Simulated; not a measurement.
ClFOSi$_{2}$

Input file:

```
crystal:
  periodic: [false, false, false]
  atoms:
    - {symbol: Cl, position_ang: [1.763683, 0.990858, 0.054111]}
    - {symbol: F, position_ang: [-1.088462, 3.684945, 0.414052]}
    - {symbol: O, position_ang: [-1.908922, 1.683358, 2.186637]}
    - {symbol: Si, position_ang: [-0.814314, 2.489896, 1.479119]}
    - {symbol: Si, position_ang: [1.559008, 2.101022, 1.834708]}
basis:
  gaussian:
    orbitals: def2-TZVPD
output: {forces: true, orbitals: {seedname: orbitals}}
hamiltonian:
  xc: {name: PBE0}
magnetization:
  spin_polarized: false
  initial_magnetization: 0
```

Command:

```sh
dft run input.yaml --threads 1 --pin off --max-ram 2610MiB --events-out events.jsonl --progress --plain --runs-dir runs
```

Geometry: B3LYP-D3(BJ)/def2-SVP.

Level of theory: isolated molecule in a Gaussian basis; Kohn-Sham density functional theory, functional PBE0.

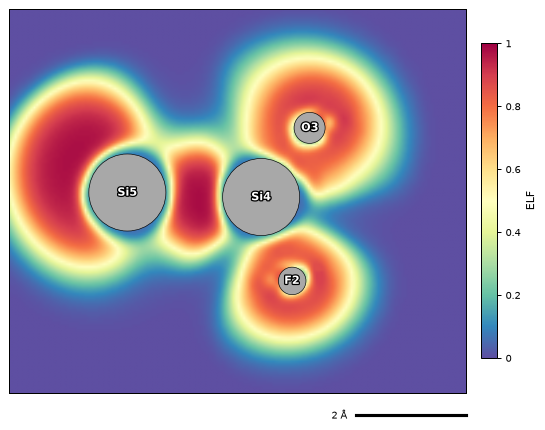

Figure 1. Electron localisation function on the plane of atoms F2, Si4 and O3. Grey discs cover the atomic cores.

Question: Interpret the plot.

Answer:
- Atoms in the plane: F, O and Si.
- Si–O (1.53 Å): the ELF peaks at about 0.80 between the atoms: a short, strongly polar bond.
- Si–F (1.62 Å): the ELF peaks at about 0.85 in the valence shell of F, 0.6 Å from its nucleus, and is about 0.55 at the midpoint.
- Si–Si (2.43 Å): the ELF peaks at about 1 between the atoms: localised, covalent bonding.
- The ELF also peaks beside F2, Si5 and O3, away from the bonds: lone-pair regions.

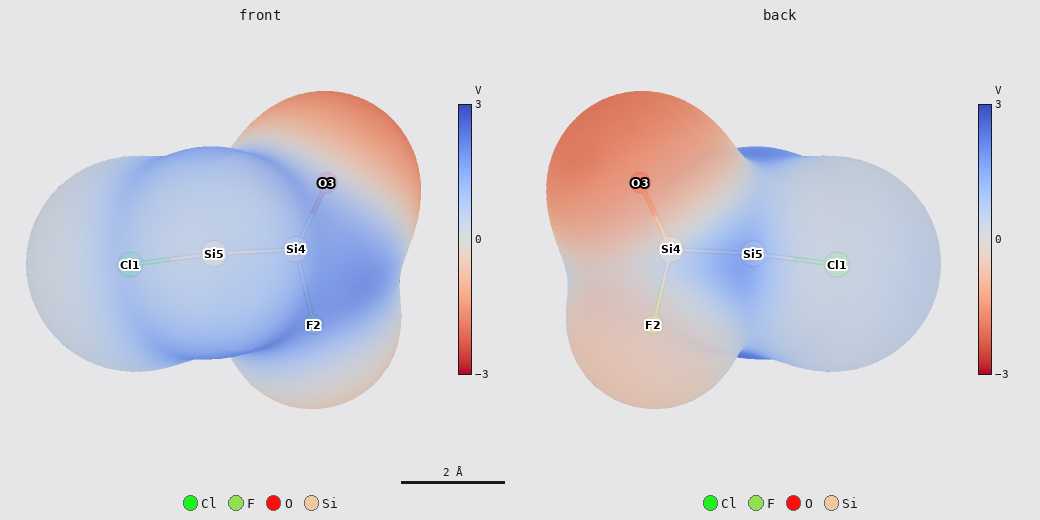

Figure 2. The molecular electrostatic potential painted on the density surface at 0.001 e/bohr³, seen from the front and from behind; the colour scale runs from red (negative) to blue (positive).

Question: Describe the electrostatic potential map.

Answer: The most negative region (about −1.9 V, or −44 kcal/mol for a unit charge) lies over O3, the most positive (about +2.2 V, or +51 kcal/mol for a unit charge) over Si5. O3 is a likely acceptor of a hydrogen bond.

Question: How polar is the molecule by this calculation?

Answer: Its dipole moment is 4.24 D.

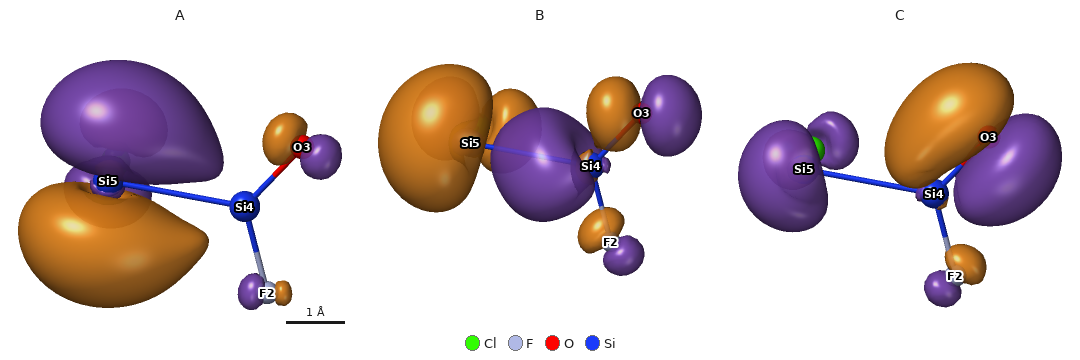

Figure 3. Three frontier orbitals at ±0.1 Å⁻³ᐟ² (orange and purple are the two phases), in no order.

Question: Which picture is the HOMO−1, the HOMO and the LUMO?

Answer: C is the HOMO−1 (−8.86 eV). It lies mainly on O3 (about 70 %), Si4 (about 15 %) and Si5 (about 10 %); largely a lone pair of O3. B is the HOMO (−7.59 eV). Its weight (Hirshfeld) is mainly on Si5 (about 45 %), Si4 (about 20 %), O3 (about 20 %) and Cl1 (about 15 %). A is the LUMO (−4.12 eV). It lies mainly on Si5 (about 75 %) and Cl1 (about 10 %).

Question: What is the HOMO–LUMO gap?

Answer: 3.47 eV between the orbital energies.

Run time: the run behind this (5 atoms in its input) needed 25 s of wall time on one thread of AMD EPYC (Zen 3). The host was shared, and the program was a development build.
